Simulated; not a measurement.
# Amorphous SnO₂: density of states

Amorphous SnO₂. The cell has 108 atoms. It was melted and quenched with a classical force field, then relaxed with the functional used here. A revPBE calculation by the program (a plane-wave cutoff of 420 eV and the Γ point alone). The curves show what each element contributes.

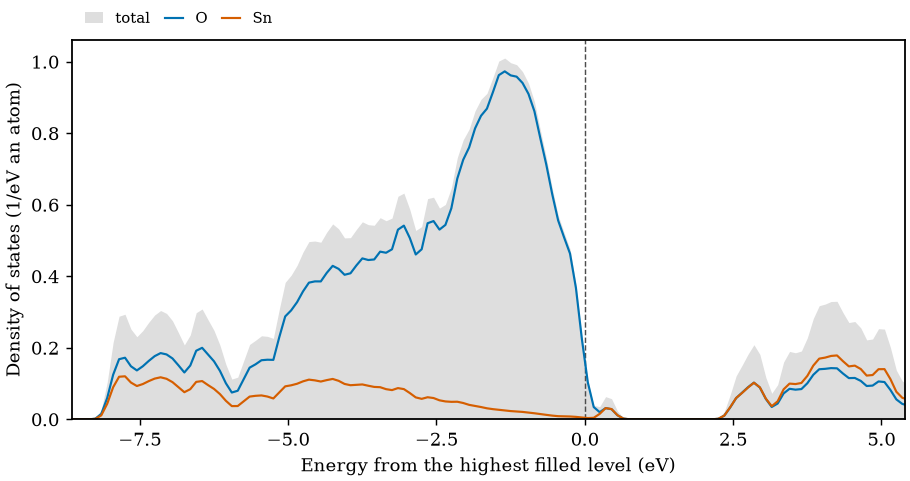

The gap between the highest filled and the lowest empty level is 0.4 eV. Only the Γ point was run; other k-points may narrow this a little. The uppermost 1.5 eV of filled states are almost all O p. The lone peak at 0.4 eV is a single level: the Γ point catches only the bottom of that band, and more k-points would fill the empty stretch above it. revPBE as a rule gives too small a gap. Spin–orbit coupling is left out. Another cell of the same composition would give somewhat different levels, above all at the edges of the gap, where single levels can stand apart from the rest.

The run (SCF and DOS, revPBE, SnO2, 108 atoms, k-mesh 1×1×1, cutoff 420 eV) took 37 s on 4 threads of Arm Neoverse V2, shared host.
